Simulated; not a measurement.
# Molecular dynamics of MgH3Cl2O10 (charge −1) (part 3 of 4)

Continued. System: MgH3Cl2O10 (defect cell, 16 atoms in the cell, total charge −1). Method: DFT PBE, scalar-relativistic, plane waves, PAW, no spin polarisation; cutoff 420 eV, 2×2×2 k-mesh, Fermi–Dirac smearing of 0.05 eV. The structure derives from an entry of the Crystallography Open Database. One setting was made poor on purpose. It belongs to a series of runs on one base structure; here: dynamics from the last frame of the run before.

Geometry of the input (Å; fractional positions):
```
7.3378  -2.6615  0.0000
7.3378  2.6615  0.0000
-1.7323  0.0000  5.2694
Mg 0.0186  -0.0074  0.5325
H  0.2355  0.0281  0.3402
H  0.6847  1.0567  0.6675
H  0.9008  0.7354  0.5668
Cl 0.5955  0.6513  0.9166
Cl 0.3497  0.4065  0.1859
O  0.8509  0.8985  0.5907
O  0.1119  0.1262  0.4615
O  0.3213  0.3191  0.9099
O  0.6321  0.6966  0.1953
O  0.7388  0.3724  0.8287
O  0.6302  0.2623  0.2632
O  0.1848  0.6904  0.2327
O  0.2995  0.8104  0.8521
O  0.2677  0.3645  0.3464
O  0.6620  0.7283  0.7752
```

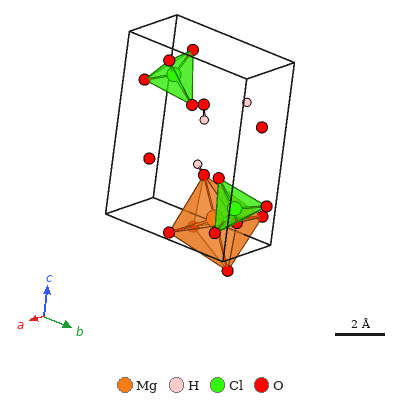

**Figure 1.** The geometry at step 141 of the log (polyhedral view of the reduced cell, seen slightly off an axis; polyhedra are completed across the faces of the cell).

**Trajectory as extended XYZ, continued**
```
16
Lattice="7.3378 -2.6615 0.0000 7.3378 2.6615 0.0000 -1.7323 0.0000 5.2694" Properties=species:S:1:pos:R:3:forces:R:3 step=81 time_fs=40.5 energy=-9786.01339 temperature=217.5
Mg   -0.7612    0.0725    2.8515   -0.1502   0.2476   0.0302
H     1.4110   -0.5272    1.7596   -0.0641   0.1165   0.0896
H    11.1374    0.8720    3.4664   -0.2880  -0.2092  -0.2264
H    11.3200   -0.6088    2.8102   -0.8036  -0.0012  -0.0382
Cl    7.5197    0.1245    4.7942   -1.4865   0.8075   0.1978
Cl    5.2327    0.1351    0.9730    0.5916  -0.1794   1.7143
O    11.7383    0.1425    3.2519    1.3263  -0.0813   0.1966
O     1.0395    0.1040    2.3886    0.1296  -0.0663  -0.1094
O     3.1882    0.0308    4.8532   -0.2678  -0.3223  -0.6722
O     9.4173    0.1077    0.9769   -0.1749   0.1278  -1.0823
O     6.7059   -1.0755    4.3948    0.6197   1.0471   0.2092
O     6.0656   -1.0347    1.4014   -0.3441   1.1146  -0.6244
O     6.0116    1.3997    1.1567   -0.3143  -0.6851   0.3088
O     6.6757    1.3702    4.4237    0.7432  -1.8724   0.6151
O     4.0346    0.1748    1.8318    0.4356   0.2584  -0.5244
O     8.7794    0.1862    4.1114    0.0475  -0.3022  -0.0844
16
Lattice="7.3378 -2.6615 0.0000 7.3378 2.6615 0.0000 -1.7323 0.0000 5.2694" Properties=species:S:1:pos:R:3:forces:R:3 step=89 time_fs=44.5 energy=-9786.09393 temperature=265.5
Mg   -0.7459    0.1038    2.8548   -0.3381   0.0547   0.1305
H     1.4027   -0.5219    1.7614    0.0864  -0.1283  -0.1504
H    11.1774    0.8961    3.4613   -0.2971  -0.1716  -0.1867
H    11.2384   -0.6082    2.8462   -0.2652   0.4727   0.1893
Cl    7.5278    0.1254    4.7928   -2.4985   0.4057   0.0617
Cl    5.2288    0.1269    0.9633    1.3214   0.8168   2.8346
O    11.7332    0.1263    3.2667    0.8908  -0.4689  -0.0749
O     1.0467    0.1150    2.3822    0.0541   0.1622   0.1582
O     3.1919    0.0251    4.8573   -0.4521  -0.3492  -1.4545
O     9.3920    0.1055    0.9652    0.3288   0.1061  -0.4935
O     6.6988   -1.0633    4.3982    0.6636   0.5197   0.0390
O     6.0648   -1.0177    1.4033   -0.1389   0.5544  -0.6272
O     6.0068    1.3978    1.1809   -0.4040  -0.8933  -0.1060
O     6.6722    1.3252    4.4279    0.5836  -0.8713   0.2462
O     4.0545    0.1778    1.8315   -0.2314   0.0583  -0.4052
O     8.7659    0.1805    4.0947    0.6967  -0.2680  -0.1612
16
Lattice="7.3378 -2.6615 0.0000 7.3378 2.6615 0.0000 -1.7323 0.0000 5.2694" Properties=species:S:1:pos:R:3:forces:R:3 step=96 time_fs=48.0 energy=-9786.12904 temperature=290.7
Mg   -0.7341    0.1319    2.8583   -0.4409  -0.0687   0.1493
H     1.4019   -0.5258    1.7516   -0.1014   0.2021   0.1864
H    11.1788    0.8966    3.4344    0.1921  -0.0922  -0.0089
H    11.1278   -0.5623    2.8953    0.3482   0.1897   0.1354
Cl    7.5264    0.1276    4.7917   -2.1056  -0.2436  -0.3283
Cl    5.2297    0.1224    0.9643    1.1847   1.4829   2.1353
O    11.7359    0.1090    3.2797   -0.1698  -0.1216  -0.1545
O     1.0538    0.1256    2.3773    0.2449  -0.1809  -0.1470
O     3.1918    0.0174    4.8503   -0.3261  -0.2448  -0.9842
O     9.3720    0.1043    0.9509    0.7249   0.0854   0.3028
O     6.6977   -1.0483    4.4015    0.4747  -0.2585  -0.2010
O     6.0630   -0.9983    1.4000    0.3162  -0.2685  -0.3766
O     5.9995    1.3893    1.2017   -0.2257  -0.6992  -0.3424
O     6.6735    1.2783    4.4337    0.0379   0.5789  -0.2438
O     4.0706    0.1810    1.8281   -0.8438  -0.1356  -0.1628
O     8.7589    0.1733    4.0789    0.6897  -0.2254   0.0403
16
Lattice="7.3378 -2.6615 0.0000 7.3378 2.6615 0.0000 -1.7323 0.0000 5.2694" Properties=species:S:1:pos:R:3:forces:R:3 step=104 time_fs=52.0 energy=-9785.96416 temperature=214.0
Mg   -0.7230    0.1641    2.8633   -0.4356  -0.1394   0.1271
H     1.3939   -0.5147    1.7542    0.1293  -0.2086  -0.1823
H    11.2047    0.8950    3.4050    0.3750   0.4364   0.2474
H    11.0375   -0.4979    2.9647    0.2813  -0.7043  -0.1928
Cl    7.5169    0.1290    4.7890   -0.3530  -1.2131  -0.5814
Cl    5.2354    0.1232    0.9736    0.3282   1.6636   0.1906
O    11.7384    0.0883    3.2935   -0.2685   0.3883  -0.0300
O     1.0637    0.1371    2.3712   -0.0861   0.1907   0.2458
O     3.1890    0.0064    4.8341    0.0229  -0.0165   0.3379
O     9.3554    0.1038    0.9373    1.0109   0.0626   1.0086
O     6.7004   -1.0337    4.4034    0.0519  -1.2980  -0.4984
O     6.0641   -0.9786    1.3931    0.9082  -1.2343   0.0425
O     5.9892    1.3736    1.2228    0.2217  -0.0511  -0.4324
O     6.6748    1.2302    4.4378   -0.9866   2.5794  -0.9104
O     4.0815    0.1834    1.8227   -1.3446  -0.2996   0.1521
O     8.7565    0.1629    4.0612    0.1448  -0.1561   0.4758
16
Lattice="7.3378 -2.6615 0.0000 7.3378 2.6615 0.0000 -1.7323 0.0000 5.2694" Properties=species:S:1:pos:R:3:forces:R:3 step=111 time_fs=55.5 energy=-9785.85775 temperature=164.5
Mg   -0.7154    0.1920    2.8684   -0.3969  -0.2184   0.0901
H     1.3964   -0.5184    1.7456   -0.0516   0.1459   0.1816
H    11.2734    0.9336    3.4053    0.3220  -0.1671   0.1275
H    11.0003   -0.5102    3.0093    0.6565  -0.0755   0.0536
Cl    7.5067    0.1262    4.7847    1.0282  -1.5276  -0.4564
Cl    5.2417    0.1296    0.9830   -0.4630   1.0167  -1.1120
O    11.7382    0.0726    3.3053   -0.5690   0.4648  -0.1434
O     1.0722    0.1481    2.3669   -0.0010  -0.1890  -0.0948
O     3.1866   -0.0036    4.8218    0.2833   0.2022   1.2592
O     9.3485    0.1038    0.9327    1.0401   0.0492   1.0287
O     6.7033   -1.0306    4.4013   -0.3066  -1.9164  -0.6254
O     6.0720   -0.9703    1.3870    1.0572  -1.5497   0.2638
O     5.9817    1.3591    1.2381    0.6771   0.7189  -0.4026
O     6.6687    1.2069    4.4346   -1.5224   3.5133  -1.2226
O     4.0808    0.1833    1.8190   -1.3971  -0.3764   0.2704
O     8.7558    0.1524    4.0490   -0.3568  -0.0910   0.7821
16
Lattice="7.3378 -2.6615 0.0000 7.3378 2.6615 0.0000 -1.7323 0.0000 5.2694" Properties=species:S:1:pos:R:3:forces:R:3 step=119 time_fs=59.5 energy=-9785.91071 temperature=198.0
Mg   -0.7089    0.2230    2.8748   -0.2736  -0.3897   0.0012
H     1.3968   -0.5112    1.7526    0.0952  -0.1333  -0.0664
H    11.3866    0.9610    3.4239   -0.5041  -0.1699   0.0209
H    11.0288   -0.5456    3.0611   -0.3214  -0.1051  -0.1625
Cl    7.4988    0.1171    4.7779    0.9660  -0.5920  -0.1724
Cl    5.2471    0.1409    0.9895   -1.0263  -0.4142  -1.3745
O    11.7349    0.0589    3.3183    1.2169   0.5940   0.1563
O     1.0817    0.1596    2.3617   -0.2523   0.0622   0.1721
O     3.1863   -0.0133    4.8188    0.4319   0.4141   1.6301
O     9.3498    0.1042    0.9360    0.8253   0.0315   0.3273
O     6.7041   -1.0440    4.3934   -0.4315  -1.7728  -0.4526
O     6.0902   -0.9741    1.3822    0.6182  -1.0460   0.2253
O     5.9793    1.3490    1.2523    1.0166   1.4108  -0.3306
O     6.6486    1.2104    4.4202   -0.9149   2.5300  -0.9117
O     4.0677    0.1797    1.8169   -0.8810  -0.3833   0.0972
O     8.7518    0.1393    4.0419   -0.5650  -0.0362   0.8403
16
Lattice="7.3378 -2.6615 0.0000 7.3378 2.6615 0.0000 -1.7323 0.0000 5.2694" Properties=species:S:1:pos:R:3:forces:R:3 step=126 time_fs=63.0 energy=-9785.99309 temperature=247.9
Mg   -0.7046    0.2486    2.8805   -0.1910  -0.6119  -0.1690
H     1.4049   -0.5134    1.7580    0.0287  -0.0060   0.0379
H    11.4332    0.9625    3.4440   -0.8331  -0.1169  -0.0098
H    11.0352   -0.5803    3.0931   -0.0436   0.4338  -0.0236
Cl    7.4950    0.1068    4.7712   -0.2178   0.5154   0.0273
Cl    5.2485    0.1497    0.9907   -0.9396  -1.3606  -0.6164
O    11.7398    0.0509    3.3306    1.2212   0.0417   0.0177
O     1.0886    0.1699    2.3579   -0.2131  -0.0681   0.0896
O     3.1893   -0.0188    4.8287    0.3951   0.5179   1.3272
O     9.3576    0.1049    0.9418    0.5186   0.0093  -0.4767
O     6.7015   -1.0697    4.3828   -0.2141  -0.8848  -0.0019
O     6.1114   -0.9859    1.3797   -0.0243  -0.2079   0.0391
O     5.9848    1.3506    1.2623    0.8795   1.3561  -0.3487
O     6.6234    1.2337    4.4001    0.1621   0.7015  -0.3085
O     4.0490    0.1735    1.8159   -0.1808  -0.3212  -0.2029
O     8.7440    0.1274    4.0421   -0.3477   0.0017   0.6188
16
Lattice="7.3378 -2.6615 0.0000 7.3378 2.6615 0.0000 -1.7323 0.0000 5.2694" Properties=species:S:1:pos:R:3:forces:R:3 step=133 time_fs=66.5 energy=-9786.02376 temperature=272.8
Mg   -0.7011    0.2716    2.8855   -0.1484  -0.8521  -0.4286
H     1.4166   -0.5165    1.7675   -0.0531   0.1338   0.1326
H    11.3904    0.9450    3.4633   -0.3561  -0.4307  -0.0239
H    11.0330   -0.5741    3.1202    0.0927   0.1825  -0.0647
Cl    7.4904    0.0978    4.7644   -1.4311   1.1052   0.2070
Cl    5.2469    0.1544    0.9900   -0.3539  -1.4833   0.7140
O    11.7535    0.0439    3.3434    0.5456   0.6087   0.0483
O     1.0939    0.1799    2.3548   -0.1212  -0.2057   0.0156
O     3.1953   -0.0206    4.8483    0.2176   0.5112   0.4786
O     9.3693    0.1056    0.9442    0.1866  -0.0056  -1.0622
O     6.6974   -1.1023    4.3721    0.1231   0.2827   0.5787
O     6.1329   -0.9995    1.3774   -0.5797   0.5391  -0.1351
O     5.9968    1.3620    1.2697    0.3371   0.6575  -0.4635
O     6.5988    1.2627    4.3774    0.9923  -0.8619   0.2280
O     4.0286    0.1649    1.8133    0.4637  -0.2275  -0.4617
O     8.7336    0.1153    4.0469    0.0847   0.0462   0.2370
16
Lattice="7.3378 -2.6615 0.0000 7.3378 2.6615 0.0000 -1.7323 0.0000 5.2694" Properties=species:S:1:pos:R:3:forces:R:3 step=141 time_fs=70.5 energy=-9785.88736 temperature=213.1
Mg   -0.6980    0.2932    2.8885   -0.1143  -1.0903  -0.7612
H     1.4275   -0.5113    1.7889    0.0758  -0.1724  -0.1428
H    11.2925    0.8787    3.4853    0.2243   0.2153   0.1283
H    11.0401   -0.5538    3.1391    0.2207  -0.5822  -0.2174
Cl    7.4792    0.0918    4.7574   -1.9855   1.2197   0.2234
Cl    5.2437    0.1540    0.9923    0.5108  -0.9310   2.1253
O    11.7745    0.0411    3.3588   -0.2488   0.6844   0.0275
O     1.0988    0.1903    2.3518   -0.2324   0.0975   0.3025
O     3.2041   -0.0180    4.8749   -0.0519   0.3999  -0.7900
O     9.3846    0.1065    0.9375   -0.1813   0.0129  -1.2278
O     6.6937   -1.1375    4.3651    0.3614   1.3788   1.1406
O     6.1526   -1.0104    1.3735   -0.9489   1.0269  -0.1867
O     6.0135    1.3808    1.2741   -0.3894  -0.3346  -0.5570
O     6.5791    1.2887    4.3530    1.4236  -1.9148   0.6184
O     4.0090    0.1527    1.8061    0.9143  -0.1185  -0.5191
O     8.7224    0.1017    4.0544    0.4215   0.1082  -0.1640
16
Lattice="7.3378 -2.6615 0.0000 7.3378 2.6615 0.0000 -1.7323 0.0000 5.2694" Properties=species:S:1:pos:R:3:forces:R:3 step=148 time_fs=74.0 energy=-9785.80305 temperature=177.0
Mg   -0.6959    0.3068    2.8874   -0.1225  -1.2109  -0.9320
H     1.4421   -0.5188    1.7979   -0.1417   0.2277   0.1768
H    11.2294    0.8341    3.5186    0.5158   0.1497   0.1229
H    11.0783   -0.5948    3.1321    0.8211  -0.2001  -0.0620
Cl    7.4624    0.0908    4.7518   -1.4189   1.0862  -0.0871
Cl    5.2426    0.1502    1.0015    1.0982  -0.3355   2.3235
O    11.7913    0.0439    3.3727   -1.1940   0.3139  -0.1475
O     1.1015    0.1998    2.3511    0.0059  -0.3033  -0.0203
O     3.2116   -0.0126    4.8930   -0.1924   0.3018  -1.4662
O     9.3969    0.1073    0.9221   -0.4724   0.0783  -0.8831
O     6.6931   -1.1584    4.3676    0.3030   1.8291   1.3421
O     6.1628   -1.0123    1.3687   -1.0309   1.1135  -0.0593
O     6.0256    1.3954    1.2737   -0.8369  -0.9384  -0.4781
O     6.5725    1.2973    4.3359    1.4135  -2.2513   0.7642
O     3.9985    0.1409    1.7958    0.9725  -0.0311  -0.2733
O     8.7154    0.0904    4.0601    0.2798   0.1704  -0.3207
16
Lattice="7.3378 -2.6615 0.0000 7.3378 2.6615 0.0000 -1.7323 0.0000 5.2694" Properties=species:S:1:pos:R:3:forces:R:3 step=156 time_fs=78.0 energy=-9785.91741 temperature=245.4
Mg   -0.6941    0.3155    2.8806   -0.1152  -1.1541  -0.8387
H     1.4466   -0.5105    1.8221    0.0862  -0.2586  -0.1675
H    11.2186    0.8040    3.5742   -0.0508   0.0618   0.0513
H    11.2196   -0.6775    3.1119    0.0036  -0.1005  -0.0672
Cl    7.4374    0.0940    4.7449    0.2402   0.7135  -0.5139
Cl    5.2456    0.1444    1.0212    1.2151   0.1823   0.7673
O    11.8021    0.0504    3.3878    0.1694   0.2399  -0.1184
O     1.1043    0.2091    2.3508   -0.2529   0.1452   0.2924
O     3.2189   -0.0034    4.9015   -0.1036   0.2612  -1.1180
O     9.4069    0.1091    0.8965   -0.7314   0.2180  -0.0923
O     6.6949   -1.1666    4.3825   -0.0851   1.6379   1.1022
O     6.1656   -1.0047    1.3628   -0.8209   0.8158   0.2795
O     6.0323    1.4040    1.2691   -1.0115  -1.1398  -0.1648
O     6.5774    1.2871    4.3228    0.9712  -1.9504   0.6561
O     3.9949    0.1268    1.7816    0.7335   0.0696   0.2892
O     8.7093    0.0788    4.0639   -0.2479   0.2582  -0.3572
16
Lattice="7.3378 -2.6615 0.0000 7.3378 2.6615 0.0000 -1.7323 0.0000 5.2694" Properties=species:S:1:pos:R:3:forces:R:3 step=163 time_fs=81.5 energy=-9785.93236 temperature=264.2
Mg   -0.6931    0.3173    2.8701   -0.1305  -0.9483  -0.5555
H     1.4542   -0.5208    1.8336   -0.1108   0.1424   0.1496
H    11.2089    0.7816    3.6302   -0.4006  -0.2814  -0.0825
H    11.3585   -0.7552    3.0895   -0.3431   0.6183   0.2271
Cl    7.4158    0.0994    4.7369    2.0350   0.0308  -0.5203
Cl    5.2526    0.1398    1.0417    0.7457   0.5330  -1.3844
O    11.8121    0.0578    3.4001    0.8544  -0.2124  -0.3259
O     1.1052    0.2175    2.3521   -0.0800  -0.2983  -0.0562
O     3.2246    0.0070    4.9002    0.0956   0.2299  -0.2593
O     9.4102    0.1125    0.8726   -0.8326   0.3889   0.7026
O     6.6958   -1.1611    4.4045   -0.5823   0.9527   0.5573
O     6.1616   -0.9913    1.3596   -0.3505   0.2224   0.6661
O     6.0303    1.4029    1.2636   -0.8772  -0.9041   0.2253
O     6.5895    1.2627    4.3162    0.1692  -0.9632   0.2666
O     3.9976    0.1147    1.7710    0.4214   0.1545   0.8246
O     8.7021    0.0704    4.0644   -0.6138   0.3345  -0.4352
16
Lattice="7.3378 -2.6615 0.0000 7.3378 2.6615 0.0000 -1.7323 0.0000 5.2694" Properties=species:S:1:pos:R:3:forces:R:3 step=170 time_fs=85.0 energy=-9785.85550 temperature=235.7
Mg   -0.6927    0.3145    2.8567   -0.1319  -0.6741  -0.2235
H     1.4533   -0.5229    1.8568    0.0117  -0.0596   0.0160
H    11.1588    0.7260    3.6774   -0.0854  -0.5303  -0.2067
H    11.4579   -0.7747    3.0892   -0.7223   0.2394   0.1617
Cl    7.4005    0.1050    4.7273    3.5610  -1.0360   0.1295
Cl    5.2621    0.1369    1.0581   -0.2886   0.7821  -3.0747
O    11.8282    0.0646    3.4106    0.8822   0.3337  -0.1686
O     1.1052    0.2245    2.3535   -0.2177  -0.1496   0.0495
O     3.2311    0.0192    4.8969    0.2727   0.1550   0.4346
O     9.4074    0.1188    0.8533   -0.7816   0.5675   1.2777
O     6.6925   -1.1484    4.4312   -1.0342   0.0320  -0.1034
O     6.1550   -0.9762    1.3614    0.3008  -0.5579   1.0031
O     6.0219    1.3952    1.2597   -0.5037  -0.3315   0.5990
O     6.6030    1.2309    4.3113   -0.9438   0.6565  -0.3866
O     4.0037    0.1035    1.7662    0.2626   0.2035   1.1291
O     8.6905    0.0643    4.0615   -0.5817   0.3691  -0.6368
16
Lattice="7.3378 -2.6615 0.0000 7.3378 2.6615 0.0000 -1.7323 0.0000 5.2694" Properties=species:S:1:pos:R:3:forces:R:3 step=178 time_fs=89.0 energy=-9785.79619 temperature=216.8
Mg   -0.6931    0.3071    2.8397   -0.1612  -0.4371   0.0984
H     1.4540   -0.5336    1.8865    0.0374  -0.0315   0.0182
H    11.0859    0.5996    3.7079    0.1601   0.1983  -0.0055
H    11.4795   -0.7676    3.1099   -0.2180  -0.1026   0.0326
Cl    7.3969    0.1070    4.7168    3.8043  -1.9484   1.2059
Cl    5.2718    0.1366    1.0648   -1.4849   0.7020  -3.6108
O    11.8546    0.0749    3.4211    0.0560  -0.1658  -0.2755
O     1.1033    0.2313    2.3555   -0.1873  -0.2120   0.0259
O     3.2411    0.0349    4.8967    0.3277   0.0257   0.6685
O     9.3972    0.1314    0.8422   -0.5191   0.7005   1.4693
O     6.6792   -1.1335    4.4612   -1.1902  -0.8203  -0.6929
O     6.1501   -0.9637    1.3725    0.8376  -1.1671   1.0951
O     6.0078    1.3836    1.2606    0.0607   0.5156   0.8582
O     6.6098    1.2003    4.3017   -1.8553   2.2141  -1.0271
O     4.0132    0.0923    1.7706    0.2749   0.2301   1.0956
O     8.6721    0.0605    4.0522    0.0573   0.2984  -0.9559
16
Lattice="7.3378 -2.6615 0.0000 7.3378 2.6615 0.0000 -1.7323 0.0000 5.2694" Properties=species:S:1:pos:R:3:forces:R:3 step=185 time_fs=92.5 energy=-9785.82266 temperature=241.2
Mg   -0.6943    0.2981    2.8248   -0.2202  -0.3613   0.3270
H     1.4593   -0.5476    1.9148   -0.0449   0.1992   0.1178
H    11.0441    0.5036    3.7313    0.6571   0.6405   0.0534
H    11.4700   -0.7693    3.1333    0.5816   0.1373   0.0057
Cl    7.4070    0.1023    4.7114    1.8875  -1.4853   1.6758
Cl    5.2755    0.1387    1.0583   -1.7028   0.1819  -2.5519
O    11.8787    0.0830    3.4285   -1.3340  -0.9189  -0.3316
O     1.1002    0.2357    2.3576    0.0184  -0.4372  -0.0877
O     3.2527    0.0492    4.9016    0.2005  -0.1306   0.2538
O     9.3838    0.1483    0.8438   -0.1567   0.6871   1.2088
O     6.6580   -1.1261    4.4831   -0.8357  -1.0184  -0.8899
O     6.1520   -0.9612    1.3909    0.7395  -0.9755   0.7475
O     5.9953    1.3769    1.2680    0.4231   1.0521   0.8407
O     6.6021    1.1891    4.2855   -1.4868   2.0472  -0.9617
O     4.0240    0.0840    1.7833    0.3146   0.2465   0.7758
O     8.6560    0.0595    4.0363    0.9588   0.1354  -1.1834
16
Lattice="7.3378 -2.6615 0.0000 7.3378 2.6615 0.0000 -1.7323 0.0000 5.2694" Properties=species:S:1:pos:R:3:forces:R:3 step=193 time_fs=96.5 energy=-9785.97991 temperature=338.5
Mg   -0.6970    0.2853    2.8095   -0.2575  -0.3690   0.5602
H     1.4658   -0.5492    1.9572    0.1647  -0.2064  -0.1419
H    11.0770    0.4838    3.7684    0.2329   0.7818   0.1460
H    11.5274   -0.7693    3.1562    0.1902  -0.4951  -0.2179
Cl    7.4258    0.0911    4.7118   -1.2167  -0.1067   1.3807
Cl    5.2733    0.1419    1.0408   -0.8217  -0.4181   0.0904
O    11.8965    0.0853    3.4343   -0.6206  -0.4637  -0.2318
O     1.0962    0.2378    2.3598   -0.0332  -0.0048   0.1557
O     3.2679    0.0647    4.9088   -0.0972  -0.3396  -0.8423
O     9.3668    0.1742    0.8562    0.2627   0.5091   0.5380
O     6.6261   -1.1262    4.5007   -0.0143  -0.6343  -0.7688
O     6.1604   -0.9665    1.4190    0.1266  -0.1082  -0.0533
O     5.9843    1.3784    1.2842    0.4448   1.0475   0.5230
O     6.5804    1.1935    4.2583   -0.1906   0.6358  -0.3119
O     4.0395    0.0766    1.8050    0.2693   0.2516   0.2245
O     8.6459    0.0594    4.0071    1.5604  -0.0798  -1.0508
16
Lattice="7.3378 -2.6615 0.0000 7.3378 2.6615 0.0000 -1.7323 0.0000 5.2694" Properties=species:S:1:pos:R:3:forces:R:3 step=200 time_fs=100.0 energy=-9785.96953 temperature=351.4
Mg   -0.7008    0.2719    2.7985   -0.2772  -0.4222   0.7252
H     1.4857   -0.5636    1.9842   -0.1118   0.3064   0.0907
H    11.1449    0.5552    3.8152    0.1494  -0.0325  -0.1661
H    11.6069   -0.8101    3.1581   -0.3094   0.3839   0.2423
Cl    7.4391    0.0803    4.7171   -2.6806   0.8384   0.4761
Cl    5.2682    0.1435    1.0250    0.4335  -0.4697   2.5008
O    11.9068    0.0828    3.4375   -0.0994  -0.5320  -0.4071
O     1.0928    0.2388    2.3625    0.3622  -0.4712  -0.0886
O     3.2809    0.0760    4.9090   -0.3568  -0.4915  -1.7341
O     9.3535    0.2015    0.8719    0.5246   0.2619  -0.1328
O     6.5970   -1.1315    4.5105    0.7343  -0.1125  -0.4942
O     6.1692   -0.9725    1.4440   -0.4146   0.6589  -0.8089
O     5.9778    1.3879    1.3030    0.1585   0.5316   0.0522
O     6.5587    1.2032    4.2310    0.7524  -0.4668   0.2908
O     4.0555    0.0719    1.8265    0.0634   0.2449  -0.2215
O     8.6486    0.0587    3.9726    1.0716  -0.2276  -0.3249
```

Time and hardware: the PBE dynamics run behind this (16 atoms in its input) took 6.2 min of wall time on one thread of AMD EPYC 7R13 (Zen 3), with a peak memory of 0.59 GiB. Command: `dft run input.yaml --threads 1 --pin off --max-ram 3072MiB --backend cpu --events-out ev --progress --plain --runs-dir out`. The host was shared, and the program was a development build.
